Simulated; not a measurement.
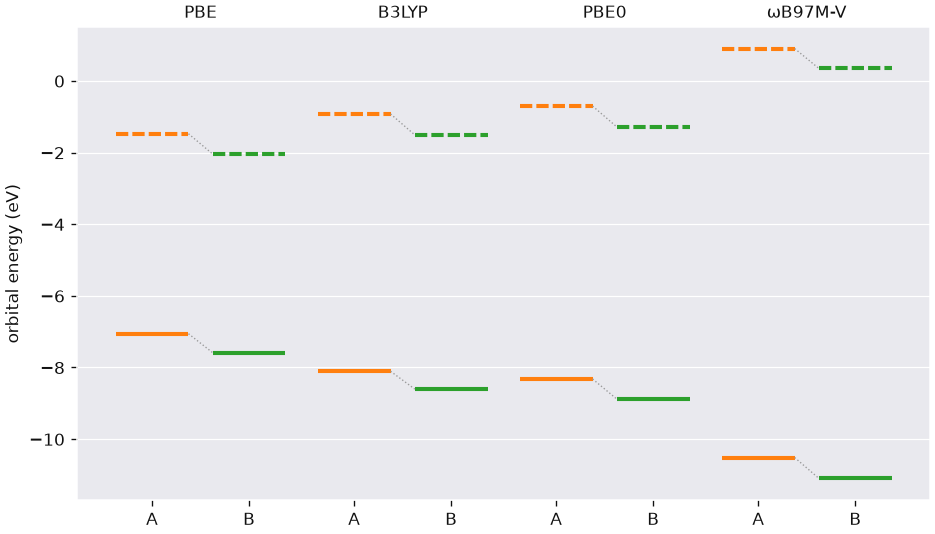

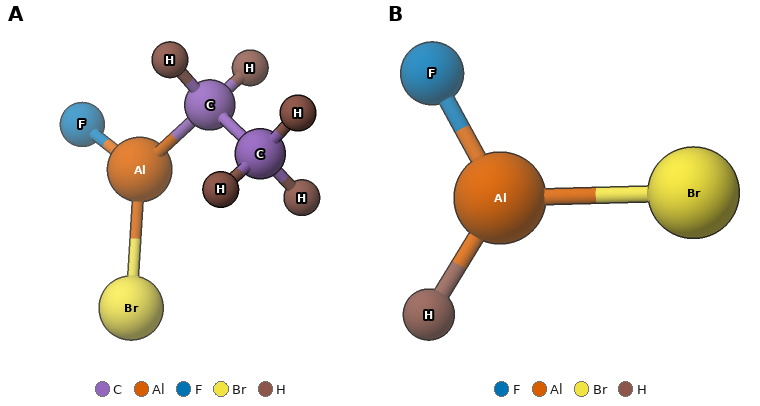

One change: A, C₂H₅AlBrF (SMILES C[CH2][Al]([F])[Br]), becomes B, AlHBrF (SMILES [F][AlH][Br]). C₂H₅ on Al is replaced by H. HOMO (solid) and LUMO (dashed) computed in def2-TZVPP at PBE0-D4/def2-TZVP geometries, both minima by their frequencies, gas phase. Empty levels above zero depend strongly on the basis.

Q: What does the change do to HOMO and LUMO?

A: PBE: the HOMO falls by 0.53 eV, the LUMO falls by 0.57 eV, and the separation goes from 5.58 to 5.55 eV. B3LYP: the HOMO falls by 0.50 eV, the LUMO falls by 0.59 eV, and the separation goes from 7.18 to 7.10 eV. PBE0: the HOMO falls by 0.56 eV, the LUMO falls by 0.58 eV, and the separation goes from 7.62 to 7.60 eV. ωB97M-V: the HOMO falls by 0.58 eV, the LUMO falls by 0.56 eV, and the separation goes from 11.42 to 11.44 eV.

Q: Do the functionals agree on the effect?

A: They agree on the direction for both levels; the HOMO shift lies between −0.58 and −0.50 eV and the LUMO shift between −0.59 and −0.56 eV, while the separations themselves differ by up to 5.9 eV between functionals.

Caveats: one conformer of each flexible molecule.
